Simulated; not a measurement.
A series of calculations on TaH3OClF3

**1. Relaxation**

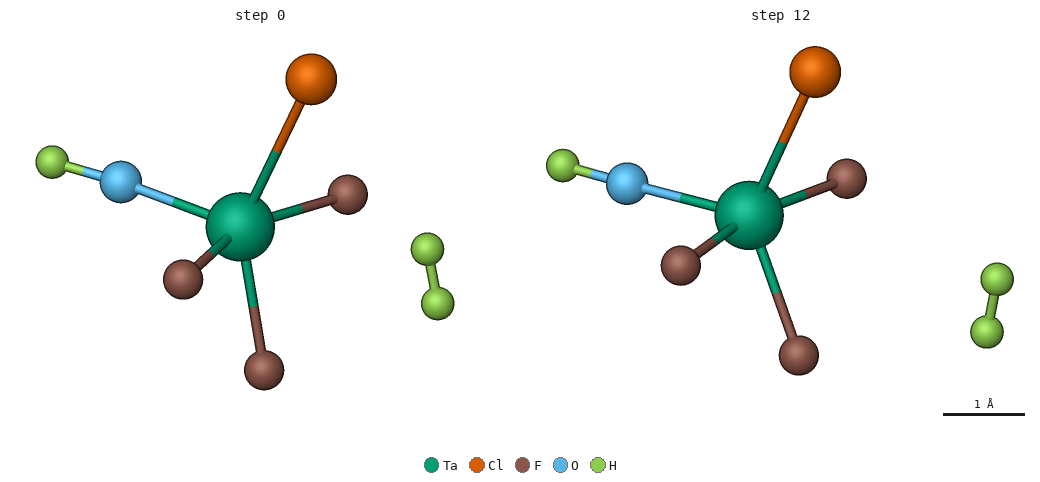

The structure of TaH3OClF3 before (left) and after (right) a relaxation, at one scale.

A ball-and-stick model, seen at a tilt.

The run was meant to prepare an end point of a later path (reaction) calculation, from a guessed geometry; whether the relaxed structure still is that end point isn't judged here.

All numbers below come from RHF/def2-SVP. Set-up: no spin polarisation; force threshold 0.03 eV/Å; at most 50 steps.

### Summarise the run.

Over 11 accepted moves (12 points after the start) the energy falls by 16.2 kJ/mol. The largest force component goes from 1.2 to 0.023 eV/Å. The line search rejected the trial step at point 11 of the run, counted from 0. The forces were under the threshold at step 10 (counted from 0), but the run went on from there. The largest move after the best rigid fit is that of an H atom, 0.77 Å. By element the largest moves are H 0.77 Å, F 0.36 Å, Cl 0.24 Å, Ta 0.20 Å, O 0.19 Å. Near-neighbour distances that change, for instance: H–Ta 2.848 → 3.718 Å, H–Ta 3.000 → 3.657 Å, Cl–Ta 2.433 → 2.331 Å, H–H 0.714 → 0.747 Å. Among the angles between lasting bonds that change: Cl–Ta–F 142.8° → 131.3°, F–Ta–F 156.5° → 166.3°, Ta–O–H 169.5° → 177.2°. Cost: 21 s on 2 threads of Intel(R) Xeon(R) 6975P-C (Granite Rapids) (shared host), peak memory 0.31 GiB.

Limits of the set-up: the start holds two separate molecules, 2.6 Å apart at their closest, whose relative position is a soft coordinate and is computed without a dispersion correction; Hartree-Fock leaves out electron correlation.

**2. Relaxation**

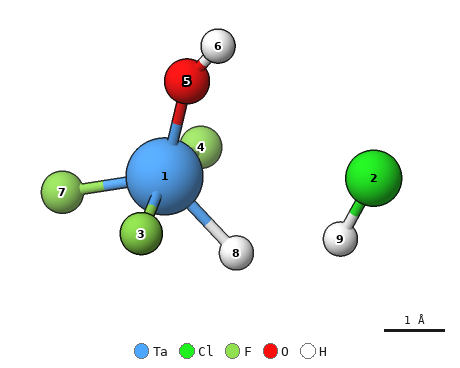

Starting structure of TaH₃OClF₃. Style: ball-and-stick. Shown at a tilt.

The run was meant to prepare an end point of a later path (reaction) calculation, from a guessed geometry; whether the relaxed structure still is that end point isn't judged here.

Theory: RHF/def2-SVP.

Input file:
```yaml
crystal:
  periodic: [false, false, false]
  atoms:
    - { symbol: Ta, position_ang: [-0.607087, -0.497857, 0.204982] }
    - { symbol: Cl, position_ang: [2.852311, 0.667653, 0.618048] }
    - { symbol: F, position_ang: [-0.682777, -0.744283, 2.072409] }
    - { symbol: F, position_ang: [-0.203577, -0.681106, -1.626284] }
    - { symbol: O, position_ang: [-0.617014, 1.352812, 0.244236] }
    - { symbol: H, position_ang: [-0.243651, 2.208266, 0.383736] }
    - { symbol: F, position_ang: [-2.229308, -1.381166, -0.019124] }
    - { symbol: H, position_ang: [0.888528, -1.45622, 0.38476] }
    - { symbol: H, position_ang: [2.547975, -0.618899, 0.566438] }
basis:
  gaussian: { orbitals: def2-SVP }
hamiltonian:
  xc: hf
relax:
  f_tol: 0.03
  max_steps: 50
output:
  orbitals: {}
```

Run as
```bash
dft run input.yaml --threads 2 --pin off --max-ram 3072MiB --backend cpu --events-out ev --progress --plain --runs-dir out
```

What does the optimiser find from here?

Answer. H9 moves most after the best rigid fit: 0.88 Å. By element the largest moves are H 0.88 Å, Cl 0.53 Å, F 0.29 Å, Ta 0.21 Å, O 0.12 Å. Among the contacts that change: Cl2–H9 1.323 → 1.272 Å, Ta1–H8 1.785 → 1.745 Å, Ta1–F7 1.861 → 1.871 Å, Ta1–O5 1.851 → 1.843 Å. Among the angles between lasting bonds that change: Ta1–O5–H6 155.1° → 171.3°, O5–Ta1–H8 122.6° → 112.4°, O5–Ta1–F7 118.2° → 126.5°. The energy falls by 15.7 kJ/mol in 16 accepted moves (18 points after the start). The largest force component goes from 1.5 to 0.015 eV/Å. The line search rejected the trial steps at points 9, 11 of the run, counted from 0. Cost: 32 s on 2 threads of Intel(R) Xeon(R) 6975P-C (Granite Rapids), on a shared host, peak memory 0.29 GiB.

Step by step:

```json
{"step": "0", "E − E(0), kJ/mol": "0.00", "largest force component, eV/Å": "1.4772", "note": ""}
{"step": "1", "E − E(0), kJ/mol": "-7.77", "largest force component, eV/Å": "0.7499", "note": ""}
{"step": "2", "E − E(0), kJ/mol": "-9.07", "largest force component, eV/Å": "1.3101", "note": ""}
{"step": "3", "E − E(0), kJ/mol": "-13.14", "largest force component, eV/Å": "0.1514", "note": ""}
{"step": "4", "E − E(0), kJ/mol": "-13.48", "largest force component, eV/Å": "0.0770", "note": ""}
{"step": "5", "E − E(0), kJ/mol": "-13.77", "largest force component, eV/Å": "0.0983", "note": ""}
{"step": "6", "E − E(0), kJ/mol": "-13.83", "largest force component, eV/Å": "0.0835", "note": ""}
{"step": "7", "E − E(0), kJ/mol": "-14.10", "largest force component, eV/Å": "0.3843", "note": ""}
{"step": "8", "E − E(0), kJ/mol": "-14.25", "largest force component, eV/Å": "0.5468", "note": ""}
{"step": "9", "E − E(0), kJ/mol": "-8.98", "largest force component, eV/Å": "2.5579", "note": "rejected"}
{"step": "10", "E − E(0), kJ/mol": "-15.09", "largest force component, eV/Å": "0.1207", "note": ""}
{"step": "11", "E − E(0), kJ/mol": "-13.80", "largest force component, eV/Å": "1.4636", "note": "rejected"}
{"step": "12", "E − E(0), kJ/mol": "-15.21", "largest force component, eV/Å": "0.0830", "note": ""}
{"step": "13", "E − E(0), kJ/mol": "-15.42", "largest force component, eV/Å": "0.1594", "note": ""}
{"step": "14", "E − E(0), kJ/mol": "-15.47", "largest force component, eV/Å": "0.0972", "note": ""}
{"step": "15", "E − E(0), kJ/mol": "-15.57", "largest force component, eV/Å": "0.1598", "note": ""}
{"step": "16", "E − E(0), kJ/mol": "-15.62", "largest force component, eV/Å": "0.1071", "note": ""}
{"step": "17", "E − E(0), kJ/mol": "-15.68", "largest force component, eV/Å": "0.0261", "note": ""}
{"step": "18", "E − E(0), kJ/mol": "-15.70", "largest force component, eV/Å": "0.0150", "note": ""}
```

The structure at the end:

```xyz
9

Ta   -0.8107   -0.5235    0.1908
Cl    3.3723    0.7378    0.6962
F    -0.9591   -0.8226    2.0467
F    -0.4940   -0.7197   -1.6578
O    -0.5160    1.2936    0.2783
H    -0.5063    2.2355    0.3028
F    -2.4615   -1.3741   -0.0401
H     0.6628   -1.4446    0.3503
H     3.4179   -0.5332    0.6619
```

After the run, drawn alike:

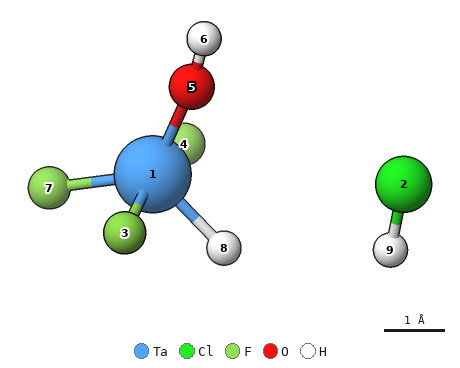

Limits of the set-up: Hartree-Fock leaves out electron correlation.

**3. Path**

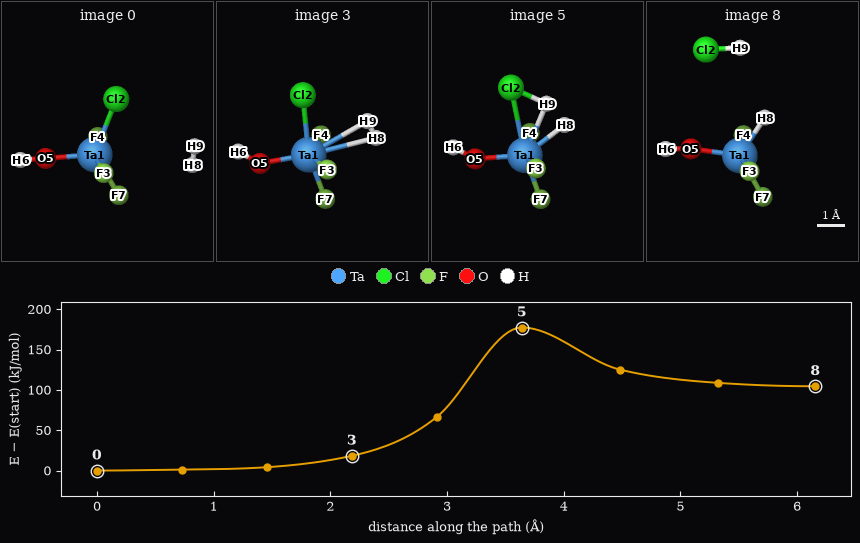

A search for the minimum-energy path of TaH₃OClF₃, made up at the start of TaHOClF$_{3}$ and H2 by the nudged elastic band. Images are numbered from 0 (start) to 8 (end). The picture is a ball-and-stick view, seen at a tilt.

Computed with an electronic-structure code, RHF/def2-SVP. Settings: 7 movable images; climbing image; force threshold 0.05 eV/Å; iteration limit 60; starting path through a guess of the saddle point.

> Describe the mechanism and the energy profile.

Breaking: H8–H9 (0.75 → 1.09 at the top → 2.92 Å), Ta1–Cl2 (2.33 → 2.75 at the top → 4.40 Å). Forming: Cl2–H9 (3.50 → 1.48 at the top → 1.27 Å), Ta1–H8 (3.66 → 1.88 at the top → 1.75 Å). Forward barrier 177.3 kJ/mol, backward barrier 72.8 kJ/mol, with image 5 at the top; the reaction energy is +104.5 kJ/mol. The band converged in 22 iterations, with a climbing image at the top. At the top, the vibrational analysis gives one imaginary mode (1169i cm⁻¹), as a transition state must have.

Limits of the set-up: the start holds two separate molecules, 3.0 Å apart at their closest, whose relative position is a soft coordinate and is computed without a dispersion correction; Hartree-Fock leaves out electron correlation.

Cost: 3.9 min on 2 threads of Intel(R) Xeon(R) 6975P-C (Granite Rapids), on a shared host, peak memory 0.3 GiB.
